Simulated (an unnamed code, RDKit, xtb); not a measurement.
**[CH5ClSi2]+: a search for the lowest isomer**

Task: start from the formula [CH5ClSi2]+ (charge +1, odd number of electrons), draw up candidate structures, narrow them down in stages, and characterise the one that lies lowest at 298.15 K.

Plan: many cheap relaxations first (GFN2-xTB), then density-functional screening, relaxation at PBE0-D3(BJ)/def2-SVP, vibrations and a final energy. The numbers are computed, not measured.

5 further runs of the same task are left out: 5 set aside as unsound or not needed.

## 1. Possible bonding patterns

A program enumerates the bonding patterns with one Lewis structure each (two rings at most, one unusual centre or charged pair), with their diastereomers. O–O, O–halogen and N–halogen bonds and N–N–N chains are not drawn. That gives 14 candidates.

| label | SMILES | spin |
| --- | --- | --- |
| c168 | [CH2][Si@H]([SiH2+])Cl | doublet |
| c200 | [SiH3][CH][SiH+]Cl | doublet |
| c297 | [CH2][Si+]([SiH3])Cl | doublet |
| c405 | [SiH2+][SiH2][CH]Cl | doublet |
| c445 | C[SiH][SiH+]Cl | doublet |
| c447 | [CH2][SiH2][SiH+]Cl | doublet |
| c489 | [CH2][SiH+][SiH2]Cl | doublet |
| c563 | [SiH2+]C[SiH]Cl | doublet |
| c651 | [SiH3][SiH+][CH]Cl | doublet |
| c739 | [SiH2]C([SiH2+])Cl | doublet |
| c785 | [SiH2+][CH][SiH2]Cl | doublet |
| c842 | C[Si]([SiH2+])Cl | doublet |
| c850 | [SiH2+][SiH]CCl | doublet |
| c867 | [SiH2+][C]([SiH3])Cl | doublet |

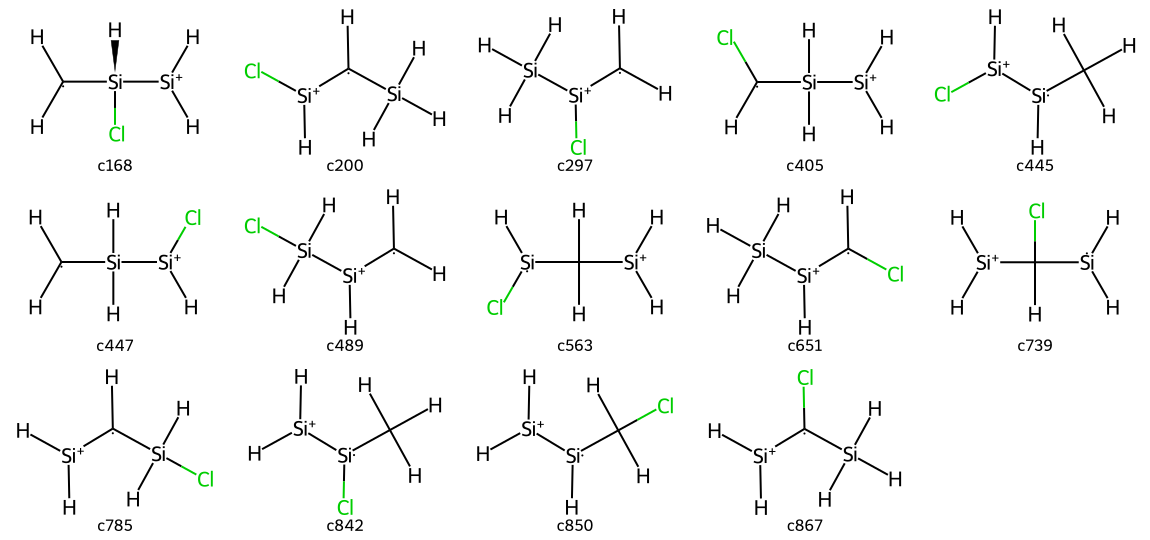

Structural formulas of the candidates.

Candidates are built by distance geometry, with a force field where one applies, in up to four conformers (letters a to d). 16 starts with atoms placed at random are added, to find patterns that the rules miss.

## 2. Cheap relaxation of all starts

All 60 starts are relaxed the same way. One of them, c763 (atoms placed at random), in full:

Input file start.xyz:

```xyz
9
c763
C     -1.992910     0.542920    -1.367560
Cl    -0.043260     0.449120     0.412910
Si     1.781070     0.881870    -0.638550
Si    -1.689930    -1.325560     0.280360
H     -0.722170    -0.624610    -0.936540
H     -2.075590     0.651560     0.482740
H     -1.037050     0.421450    -0.252440
H      0.502270     1.445500    -1.426120
H     -0.128050     1.703880     1.112890
```

Started as:

```sh
$ xtb start.xyz --gfn 2 --opt --chrg 1 --uhf 1
```

What it wrote, cut to the lines that bear on the results:

```text
* xtb version 6.7.1
[...]
          :  # basis functions                  39          :
[...]
          :  # electrons                        23          :
[...]
          :  Hamiltonian                  GFN2-xTB          :
[...]
          :  net charge                          1          :
          :  unpaired electrons                  1          :
[...]
   *** convergence criteria satisfied after 38 iterations ***
[...]
   *** GEOMETRY OPTIMIZATION CONVERGED AFTER 76 ITERATIONS ***
[...]
   *** convergence criteria satisfied after 4 iterations ***
[...]
         ::                     SUMMARY                     ::
         :::::::::::::::::::::::::::::::::::::::::::::::::::::
         :: total energy             -12.204413445433 Eh    ::
         :: gradient norm              0.000485560586 Eh/a0 ::
         :: HOMO-LUMO gap              1.846489708010 eV    ::
         ::.................................................::
         :: SCC energy               -12.292653330450 Eh    ::
         :: -> isotropic ES            0.078020281077 Eh    ::
         :: -> anisotropic ES         -0.008421023338 Eh    ::
         :: -> anisotropic XC         -0.010195275970 Eh    ::
         :: -> dispersion             -0.002936032285 Eh    ::
         :: repulsion energy           0.088239885017 Eh    ::
         :: add. restraining           0.000000000000 Eh    ::
         :: total charge               1.000000000000 e     ::
         :::::::::::::::::::::::::::::::::::::::::::::::::::::
[...]
        12        1.4180           -0.4800109             -13.0618 (HOMO)
        13                         -0.4121536             -11.2153 (LUMO)
[...]
     #   Z          covCN         q      C6AA      α(0)
     1   6 C        3.649    -0.202    24.869     7.164
     2  17 Cl       0.805    -0.095   101.988    15.449
     3  14 Si       1.721     0.478   181.031    28.599
     4  14 Si       1.790     0.485   180.347    28.540
     5   1 H        0.915     0.025     2.659     2.551
     6   1 H        0.925     0.096     1.825     2.112
     7   1 H        0.925     0.089     1.891     2.150
     8   1 H        0.916     0.035     2.517     2.482
     9   1 H        0.925     0.089     1.887     2.148
[...]
     #   Z sym  total        # sym  WBO       # sym  WBO       # sym  WBO
 ---------------------------------------------------------------------------
     1   6 C    3.938 --     4 Si   1.006     6 H    0.960     9 H    0.955
                             7 H    0.955
     2  17 Cl   1.401 --     3 Si   1.350
     3  14 Si   2.218 --     2 Cl   1.350     8 H    0.868
     4  14 Si   1.985 --     1 C    1.006     5 H    0.884
     5   1 H    0.948 --     4 Si   0.884
     6   1 H    0.990 --     1 C    0.960
     7   1 H    0.989 --     1 C    0.955
     8   1 H    0.919 --     3 Si   0.868
     9   1 H    0.989 --     1 C    0.955
 ---------------------------------------------------------------------------
[...]
molecular dipole:
                 x           y           z       tot (Debye)
 q only:        0.143       1.121      -0.724
   full:       -0.031       0.985      -1.022       3.607
molecular quadrupole (traceless):
[...]
          | TOTAL ENERGY              -12.204413445433 Eh   |
          | GRADIENT NORM               0.000485560586 Eh/α |
          | HOMO-LUMO GAP               1.846489708010 eV   |
           -------------------------------------------------
[...]
```

## 3. What the search left

58 of the 60 relaxations converged; 17 ended on a minimum already found. 41 distinct structures remain, the lowest 22 here:

| label | start | SMILES after | spin | energy (kcal/mol) | note |
| --- | --- | --- | --- | --- | --- |
| c445c | drawn | C[SiH][SiH+]Cl | doublet | 0.0 |  |
| c445d | drawn | C[SiH][SiH+]Cl | doublet | 0.4 |  |
| c842a | drawn | C[Si]([SiH2+])Cl | doublet | 1.9 |  |
| c842b | drawn | C[Si]([SiH2+])Cl | doublet | 2.2 |  |
| c918 | random | [CH3][SiH2][Si][Cl] ‡ | doublet | 7.1 |  |
| c563d | drawn | [SiH2+]C[SiH]Cl | doublet | 13.7 |  |
| c563b | drawn | [SiH2+]C[SiH]Cl | doublet | 13.7 |  |
| c451 | random | [SiH][CH2][SiH2][Cl] ‡ | doublet | 19.4 |  |
| c200b | drawn | [SiH3][CH][SiH+]Cl | doublet | 24.2 |  |
| c785c | drawn | [SiH2+][CH][SiH2]Cl | doublet | 25.6 |  |
| c369 | random | [SiH2+][CH][SiH2]Cl | doublet | 26.4 |  |
| c785b | drawn | [SiH2+][CH][SiH2]Cl | doublet | 26.9 |  |
| c489d | drawn | [CH2][SiH+][SiH2]Cl | doublet | 28.7 |  |
| c489c | drawn | [CH2][SiH+][SiH2]Cl | doublet | 29.0 |  |
| c489b | drawn | [CH2][SiH+][SiH2]Cl | doublet | 29.1 |  |
| c297a | drawn | [CH2][Si+]([SiH3])Cl | doublet | 29.9 |  |
| c447c | drawn | [CH2][SiH2][SiH+]Cl | doublet | 35.0 |  |
| c447b | drawn | [CH2][SiH2][SiH+]Cl | doublet | 35.0 |  |
| c646 | random | [CH3][SiH][Cl].[SiH] ‡ | doublet | 36.4 | fell apart |
| c850b | drawn | [SiH2+][SiH]CCl | doublet | 37.2 |  |
| c996 | random | [CH2]1[SiH2][SiH][Cl]1 ‡ | doublet | 37.8 |  |
| c850a | drawn | [SiH2+][SiH]CCl | doublet | 38.8 |  |

‡ marks the bonded skeleton alone, with all bonds drawn single: no Lewis structure was assigned that passes a check against the bond lengths.

GFN2-xTB has no spin polarisation, so it can't rank spin states and is rough for open shells.

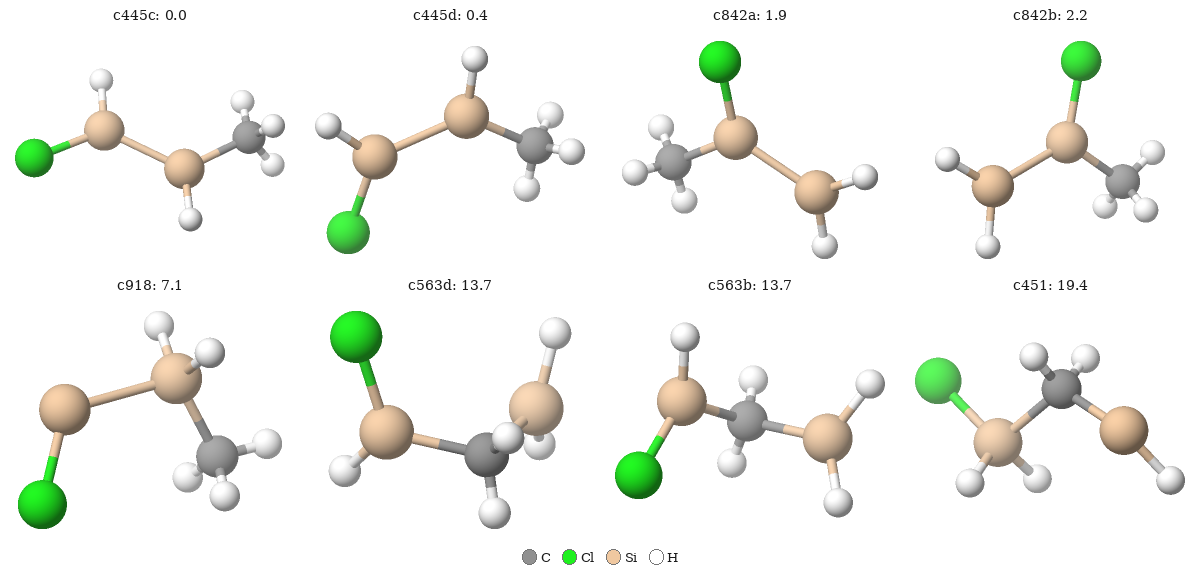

The 8 lowest minima that did not fall apart, with their GFN2-xTB energies in kcal/mol.

## 4. Single points on the low minima

A choice of the minima (the low ones first, few conformers of a pattern, up to a cap) and the lowest that fell apart get a single point at r2SCAN-D4/def2-SVP on the tight-binding geometry, and one at HF/STO-3G for comparison. The first, c445c:

Input file input.yaml:

```yaml
basis:
  gaussian:
    orbitals: def2-SVP
crystal:
  periodic: [false, false, false]
  atoms:
    - {symbol: C, position_ang: [-0.079711, 2.252564, -0.454561]}
    - {symbol: Cl, position_ang: [-2.385814, -2.527989, -1.829363]}
    - {symbol: Si, position_ang: [-1.250693, 1.058285, -1.334817]}
    - {symbol: Si, position_ang: [-1.252932, -1.168385, -0.963948]}
    - {symbol: H, position_ang: [0.480027, 1.762062, 0.340099]}
    - {symbol: H, position_ang: [0.641396, 2.682058, -1.150091]}
    - {symbol: H, position_ang: [-0.629787, 3.081486, -0.007650]}
    - {symbol: H, position_ang: [-2.120710, 1.685125, -2.331161]}
    - {symbol: H, position_ang: [-0.373296, -1.717321, 0.057933]}
total_charge: 1
magnetization:
  spin_polarized: true
  initial_magnetization: 1
hamiltonian:
  xc: r2scan
  dispersion: d4
scf:
  lower_state_search: "off"
output:
  orbitals: {seedname: orbitals}
```

Started as:

```sh
$ dft run input.yaml --threads 2 --pin off --max-ram 4350MiB --events-out events.jsonl --progress --plain --runs-dir runs
```

What it wrote, cut to the lines that bear on the results:

```text
Warning: RAYON_NUM_THREADS=2 ignored (pool sized by the plan → 2); use --threads N
Functional definition: r2SCAN
  name "r2SCAN"
[...]
1035 factors; their error is unknown
[...]
mean field -29376.11450914 eV, -1079.5522963653 hartree, gradient 7.3e-6 eV, S^2 0.756989; 0 other end points of the search recorded, 0 dependent functions left out
reference -29376.11451995 eV, -1079.5522967627 hartree; 28, 27 occupied and 65, 66 virtual orbitals, 1035 factors
Total energy: -29376.16235421 eV, -1079.5540546393 hartree
Checks for a lower state left out: stability, starts, cluster_reference, orbital_swaps, neighbouring_geometries, increment
```

It took 1.2 s on 2 threads of Intel Xeon 6975P-C (Granite Rapids), shared host; peak memory 0.13 GiB.

Relative energies in kcal/mol, each column from its lowest structure that stays in one piece:

| label | SMILES | spin | GFN2-xTB | HF/STO-3G | r2SCAN-D4/def2-SVP |
| --- | --- | --- | --- | --- | --- |
| c842a | C[Si]([SiH2+])Cl | doublet | 1.9 | 14.1 | 0.0 |
| c842b | C[Si]([SiH2+])Cl | doublet | 2.2 | 14.5 | 0.5 |
| c445d | C[SiH][SiH+]Cl | doublet | 0.4 | 17.2 | 2.3 |
| c445c | C[SiH][SiH+]Cl | doublet | 0.0 | 17.4 | 2.5 |
| c918 | [CH3][SiH2][Si][Cl] ‡ | doublet | 7.1 | 0.0 | 8.7 |
| c563b | [SiH2+]C[SiH]Cl | doublet | 13.7 | 35.9 | 12.6 |
| c563d | [SiH2+]C[SiH]Cl | doublet | 13.7 | 35.7 | 12.8 |
| c200b | [SiH3][CH][SiH+]Cl | doublet | 24.2 | 30.7 | 24.6 |
| c451 | [SiH][CH2][SiH2][Cl] ‡ | doublet | 19.4 | 23.9 | 26.0 |
| c646 | [CH3][SiH][Cl].[SiH] ‡ | doublet | 36.4 | 88.9 | 58.9 |

‡ marks the bonded skeleton alone, with all bonds drawn single: no Lewis structure was assigned that passes a check against the bond lengths.

## 5. Relaxing the best candidates

6 candidates are relaxed at PBE0-D3(BJ)/def2-SVP (chosen among the lowest in one piece). The first, c842a:

Input file input.yaml:

```yaml
crystal:
  periodic: [false, false, false]
  atoms:
    - {symbol: C, position_ang: [-2.868938, 0.933724, -0.059308]}
    - {symbol: Cl, position_ang: [-2.159655, 3.868746, 1.086468]}
    - {symbol: Si, position_ang: [-1.486247, 2.179668, 0.295875]}
    - {symbol: Si, position_ang: [0.696001, 1.713264, -0.065432]}
    - {symbol: H, position_ang: [-3.313820, 0.575125, 0.869419]}
    - {symbol: H, position_ang: [-2.517008, 0.065581, -0.611461]}
    - {symbol: H, position_ang: [-3.666284, 1.398792, -0.640845]}
    - {symbol: H, position_ang: [1.812697, 2.607040, 0.232798]}
    - {symbol: H, position_ang: [1.070761, 0.461595, -0.718565]}
basis:
  gaussian: {orbitals: def2-SVP}
hamiltonian: {xc: {name: PBE0}, dispersion: d3bj}
magnetization: {spin_polarized: true, initial_magnetization: 1}
total_charge: 1
relax: {f_tol: 0.003}
```

Started as:

```sh
$ dft run input.yaml --threads 2 --pin off --max-ram 4350MiB --events-out events.jsonl --progress --plain --runs-dir runs
```

What it wrote, cut to the lines that bear on the results:

```text
Warning: RAYON_NUM_THREADS=2 ignored (pool sized by the plan → 2); use --threads N
[...]
Functional definition: PBE0
  name "PBE0"
[...]
951 factors; integrals over basis functions are off by at most 4.1e-4 eV
[...]
mean field -29366.98949466 eV, -1079.2169582682 hartree, gradient 5.2e-5 eV, S^2 0.754085; 0 other end points of the search recorded, 0 dependent functions left out
[...]
reference -29366.98952172 eV, -1079.2169592627 hartree; 28, 27 occupied and 65, 66 virtual orbitals, 951 factors
relax step   1: F+E_penalty+E_count = -29367.21493798 eV  Δ(F+E_penalty+E_count) = +0.000e0 eV  max|allowed force component| = 1.330e0 eV/Å  Δτ_max = 0.0000 Å  (30 SCF iters, accepted)
[...]
relax step   5: F+E_penalty+E_count = -29367.35512500 eV  Δ(F+E_penalty+E_count) = -5.202e-3 eV  max|allowed force component| = 3.876e-2 eV/Å  Δτ_max = 0.0614 Å  (28 SCF iters, accepted)
[...]
Total energy: -29367.35696253 eV, -1079.2304624636 hartree
Atom 0 at    -2.888161     0.915621    -0.066523 Å, force     0.000222     0.000171    -0.000101 eV/Å
Atom 1 at    -1.929412     3.814182     1.148292 Å, force     0.000135    -0.000423    -0.000224 eV/Å
Atom 2 at    -1.496082     2.051699     0.292862 Å, force    -0.000191     0.000230     0.000492 eV/Å
Atom 3 at     0.684301     1.717101    -0.109865 Å, force     0.000107    -0.000039    -0.000008 eV/Å
Atom 4 at    -3.417408     0.678828     0.872481 Å, force     0.000021     0.000139     0.000078 eV/Å
Atom 5 at    -2.534221    -0.014974    -0.534608 Å, force    -0.000080     0.000129    -0.000054 eV/Å
Atom 6 at    -3.604858     1.418125    -0.738614 Å, force    -0.000006    -0.000224    -0.000103 eV/Å
Atom 7 at     1.646033     2.777147     0.264608 Å, force    -0.000208    -0.000074    -0.000094 eV/Å
Atom 8 at     1.107316     0.445807    -0.739683 Å, force     0.000001     0.000093     0.000012 eV/Å
Dipole moment:     0.305294    -0.601095    -0.309711 e Å
```

Wall time 33 s (2 threads of Intel Xeon 6975P-C (Granite Rapids), shared host); peak memory 0.27 GiB.

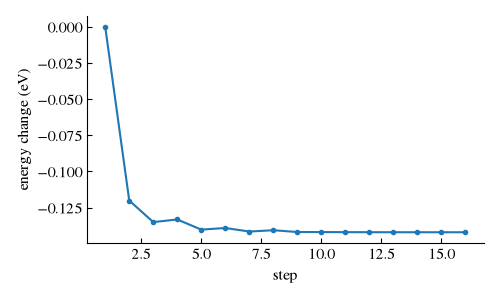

Energy along the run, all evaluated steps.

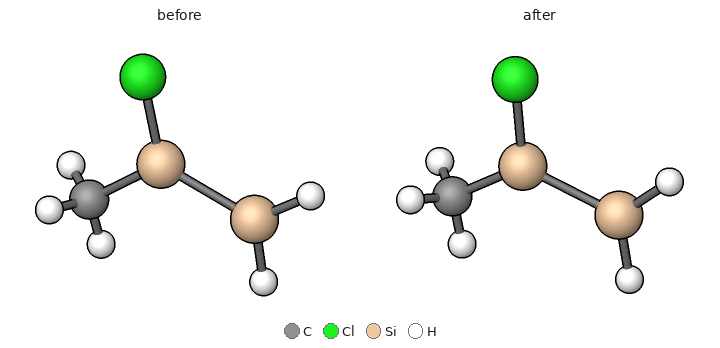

Before and after, at one scale.

After the run. Bond lengths: C1–Si3 1.832 Å, Cl2–Si3 2.006 Å, Si3–Si4 2.242 Å, C1–H5 1.104 Å, C1–H6 1.100 Å, C1–H7 1.104 Å, Si4–H8 1.479 Å, Si4–H9 1.480 Å. Some angles: C1–Si3–Cl2 117.7°, C1–Si3–Si4 127.7°, Cl2–Si3–Si4 114.7°, Si3–C1–H5 109.3°, Si3–C1–H6 111.3°, Si3–C1–H7 109.3°, Si3–Si4–H8 118.7°, Si3–Si4–H9 118.8°, H5–C1–H6 109.6°, H5–C1–H7 107.7°.

## 6. Ranking at PBE0-D3(BJ)/def2-SVP

| label | spin | r2SCAN-D4/def2-SVP (kcal/mol) | PBE0-D3(BJ)/def2-SVP, relaxed (kcal/mol) | time | note |
| --- | --- | --- | --- | --- | --- |
| c842b | doublet | 0.5 | 0.0 | 53 s | same minimum as c842a |
| c842a | doublet | 0.0 | 0.0 | 33 s |  |
| c445d | doublet | 2.3 | 2.2 | 19 s |  |
| c445c | doublet | 2.5 | 2.7 | 23 s |  |
| c918 | doublet | 8.7 | 8.2 | 48 s |  |
| c563b | doublet | 12.6 | 8.6 | 37 s | rearranged to [Cl][SiH]1[CH2][SiH2]1 ‡ |

‡ marks the bonded skeleton alone, with all bonds drawn single: no Lewis structure was assigned that passes a check against the bond lengths.

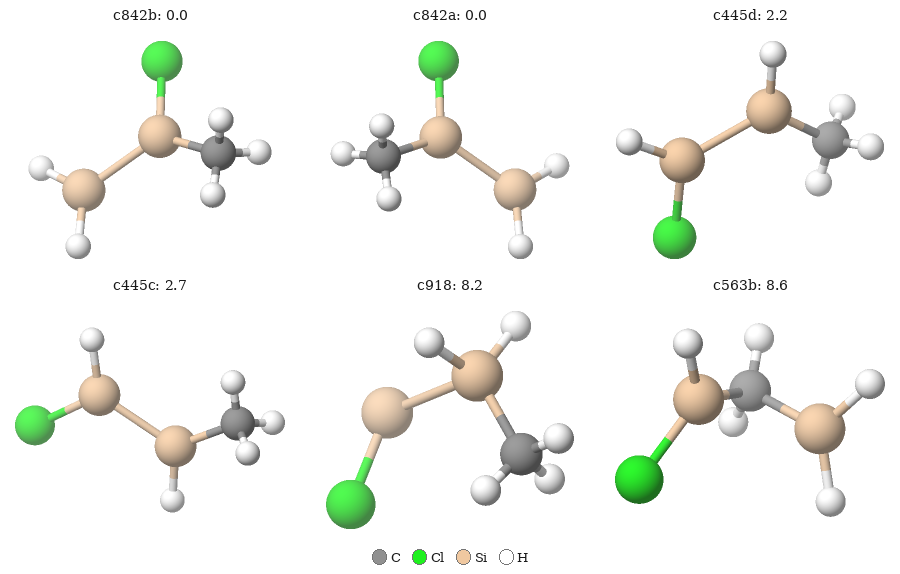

The relaxed structures, with energies at PBE0-D3(BJ)/def2-SVP in kcal/mol.

## 7. Harmonic analysis of the finalists

The lowest few in one piece go on as finalists (c918, c563b drop out). Harmonic vibrations at PBE0-D3(BJ)/def2-SVP test each finalist and give the zero-point energy and the thermal terms. The first, c842a:

Input file input.yaml:

```yaml
crystal:
  periodic: [false, false, false]
  atoms:
    - {symbol: C, position_ang: [-2.888161, 0.915621, -0.066523]}
    - {symbol: Cl, position_ang: [-1.929412, 3.814182, 1.148292]}
    - {symbol: Si, position_ang: [-1.496082, 2.051699, 0.292862]}
    - {symbol: Si, position_ang: [0.684301, 1.717101, -0.109865]}
    - {symbol: H, position_ang: [-3.417408, 0.678828, 0.872481]}
    - {symbol: H, position_ang: [-2.534221, -0.014974, -0.534608]}
    - {symbol: H, position_ang: [-3.604858, 1.418125, -0.738614]}
    - {symbol: H, position_ang: [1.646033, 2.777147, 0.264608]}
    - {symbol: H, position_ang: [1.107316, 0.445807, -0.739683]}
basis:
  gaussian:
    orbitals: def2-SVP
total_charge: 1
magnetization:
  spin_polarized: true
  initial_magnetization: 1
hamiltonian:
  xc: {name: PBE0}
  dispersion: d3bj
scf:
  lower_state_search: off
phonons: {}
```

Started as:

```sh
$ dft run input.yaml --threads 2 --pin off --max-ram 4350MiB --events-out events.jsonl --progress --plain --runs-dir runs
```

What it wrote, cut to the lines that bear on the results:

```text
Warning: RAYON_NUM_THREADS=2 ignored (pool sized by the plan → 2); use --threads N
[... 2 set-up lines as earlier in the session ...]
[...]
954 factors; integrals over basis functions are off by at most 3.7e-4 eV
[...]
mean field -29367.12876151 eV, -1079.2220762308 hartree, gradient 6.1e-6 eV, S^2 0.754000; 0 other end points of the search recorded, 0 dependent functions left out
[...]
reference -29367.12878807 eV, -1079.2220772066 hartree; 28, 27 occupied and 65, 66 virtual orbitals, 954 factors
[...]
954 factors; integrals over basis functions are off by at most 3.7e-4 eV
mean field -29367.12860630 eV, -1079.2220705267 hartree, gradient 2.3e-6 eV, S^2 0.753999; 0 other end points of the search recorded, 0 dependent functions left out
[...]
reference -29367.12863285 eV, -1079.2220715026 hartree; 28, 27 occupied and 65, 66 virtual orbitals, 954 factors
[...]
954 factors; integrals over basis functions are off by at most 3.7e-4 eV
[...]
Atom 2 at    -1.496082     2.051699     0.292862 Å, force     0.000047     0.000180     0.000442 eV/Å
Atom 3 at     0.684301     1.717101    -0.109865 Å, force     0.000163     0.000012     0.000003 eV/Å
Atom 4 at    -3.417408     0.678828     0.872481 Å, force     0.000009     0.000146     0.000075 eV/Å
Atom 5 at    -2.534221    -0.014974    -0.534608 Å, force    -0.000177     0.000131    -0.000042 eV/Å
Atom 6 at    -3.604858     1.418125    -0.738614 Å, force    -0.000014    -0.000223    -0.000092 eV/Å
Atom 7 at     1.646033     2.777147     0.264608 Å, force    -0.000256    -0.000048    -0.000077 eV/Å
Atom 8 at     1.107316     0.445807    -0.739683 Å, force    -0.000055     0.000083     0.000020 eV/Å
Dipole moment:     0.305291    -0.601095    -0.309710 e Å
Vibrations: 78.86 122.26 146.53 184.01 245.13 325.69 438.66 486.30 631.77 724.46 787.10 809.41 860.87 1257.73 1387.85 1388.13 2290.06 2340.56 3048.03 3152.51 3183.30 cm⁻¹, zero-point energy 1.480944 eV
Checks for a lower state left out: stability, starts, cluster_reference, orbital_swaps, neighbouring_geometries, increment
```

Run time: 94 s. Hardware: 2 threads of Intel Xeon 6975P-C (Granite Rapids), shared host; peak memory 0.23 GiB.

## 8. Thermal terms of the finalists

At 298.15 K and 1 atm, ideal gas, rigid rotor and harmonic oscillator:

| label | SMILES | spin | point group | lowest mode (cm⁻¹) | zero-point (kcal/mol) | G − E (kcal/mol) |
| --- | --- | --- | --- | --- | --- | --- |
| c842a | C[Si]([SiH2+])Cl | doublet | Cs | 79 | 34.2 | 13.5 |
| c445d | C[SiH][SiH+]Cl | doublet | Cs | 81 | 34.5 | 13.9 |
| c445c | C[SiH][SiH+]Cl | doublet | Cs | 85 | 34.5 | 13.9 |

(Continued in part 2 of 2.)
